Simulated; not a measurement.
F2MoO2 (MoO2F2)

Input

```
crystal:
  periodic: [false, false, false]
  atoms:
    - {symbol: Mo, position_ang: [0.005932, -0.000025, 0.004142]}
    - {symbol: O, position_ang: [0.061954, -0.016322, 1.689921]}
    - {symbol: O, position_ang: [1.607963, 0.008843, -0.523748]}
    - {symbol: F, position_ang: [-0.841498, 1.543015, -0.570154]}
    - {symbol: F, position_ang: [-0.834341, -1.535501, -0.600161]}
basis:
  gaussian: {orbitals: def2-TZVP, initial_orbitals: start.molden}
hamiltonian: {xc: pbe0, dispersion: d4}
scf: {omitted_lower_state_checks: [starts]}
output: {orbitals: {seedname: orbitals}}
```

Launched as:

```sh
dft run in.yaml --threads 4 --pin off --events-out ev --progress --plain --max-ram 3916MiB
```

Geometry: PBE-D4/def2-SVP; core potentials replace the inner electrons of Mo.

All numbers below come from RKS PBE0-D4/def2-TZVP.

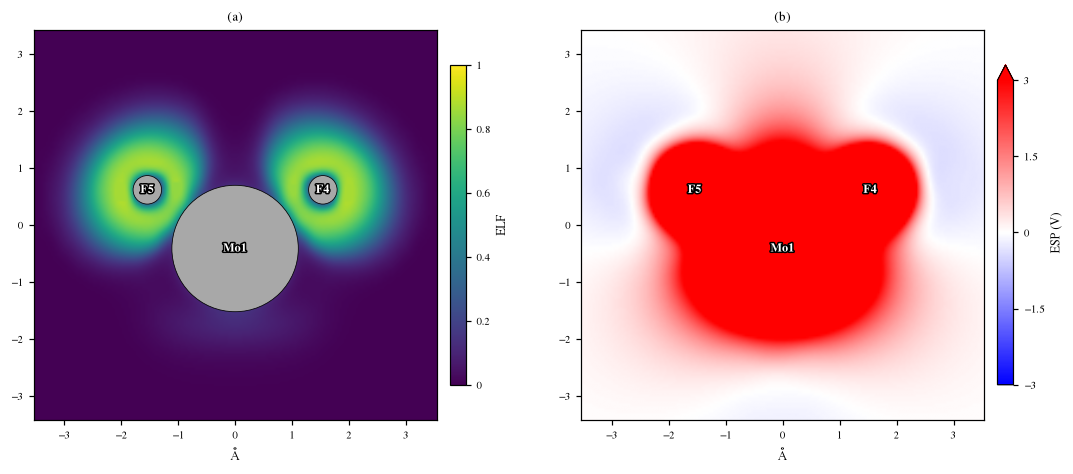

Figure 1. (a) ELF; (b) molecular electrostatic potential on the plane of atoms F4, Mo1 and F5. Grey discs cover the atomic cores in the ELF map.

> What does the map show?

Atoms in the plane: Mo and F. Mo–F (1.85 Å): the ELF peaks at about 0.80 in the valence shell of F, 0.5 Å from its nucleus, and drops to about 0.25 between the two atoms. In this plane, outside the dense part of the molecule, the potential is most negative (−0.4 V) near F4 and F5.

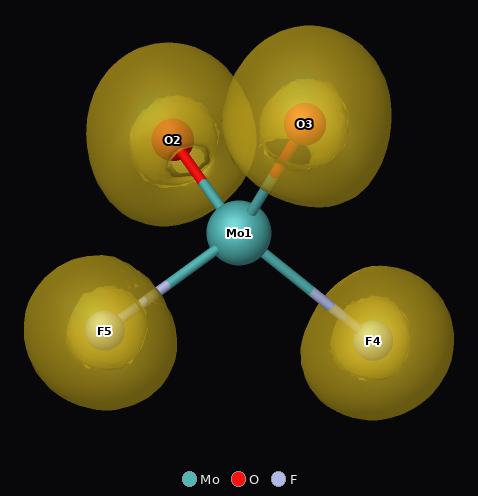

Figure 2. Isosurface of the electron localisation function at 0.75 (yellow), seen at a tilt. Core shells and regions of very low density are left out.

> Describe the localisation domains.

The surface consists of two regions wrapped around F (the valence shell of each) and two regions wrapped around O (the valence shell of each). Profiles from the grid: Mo–O (1.69 Å): the ELF peaks at about 0.80 in the valence shell of O, 0.5 Å from its nucleus, and drops to about 0.40 between the two atoms.

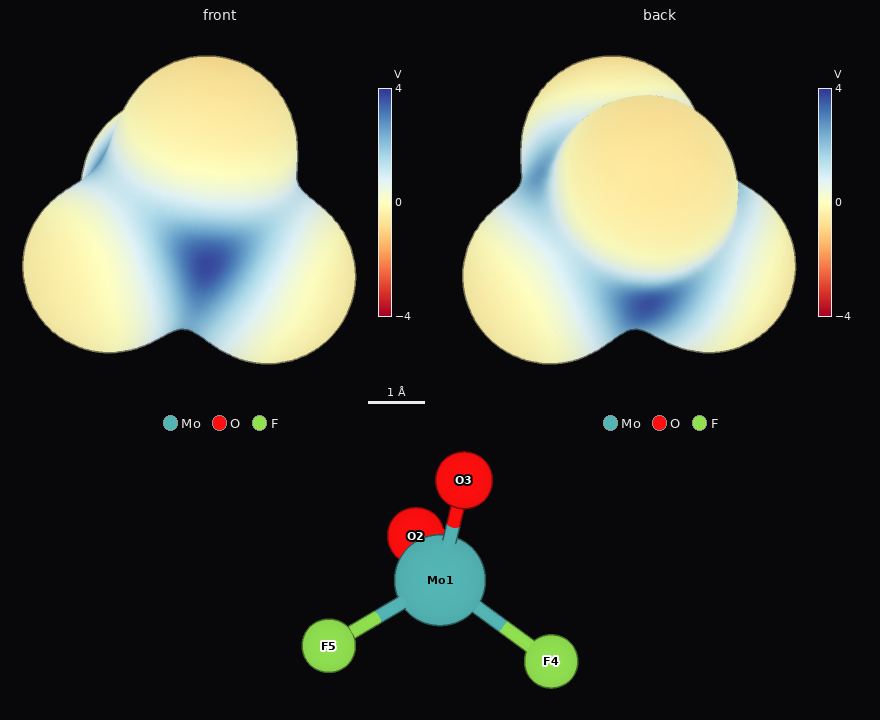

Figure 3. The molecular electrostatic potential painted on the density surface at 0.002 e/bohr³, seen from the front and from behind; red is negative and blue positive. The bare structure is drawn below in the same view.

> Which sites attract a positive test charge, and which a negative one?

A positive charge is drawn to the negative regions and a negative charge to the positive ones. The most negative region (about −0.7 V) lies over O2 and O3, the most positive (about +3.6 V) over Mo1.

Run time: a run of the PBE0-D4/def2-TZVP single point behind this (5 atoms in its input) needed 1.4 s of wall time on 4 threads of Arm Neoverse V1. The host was shared, and the program was a development build.
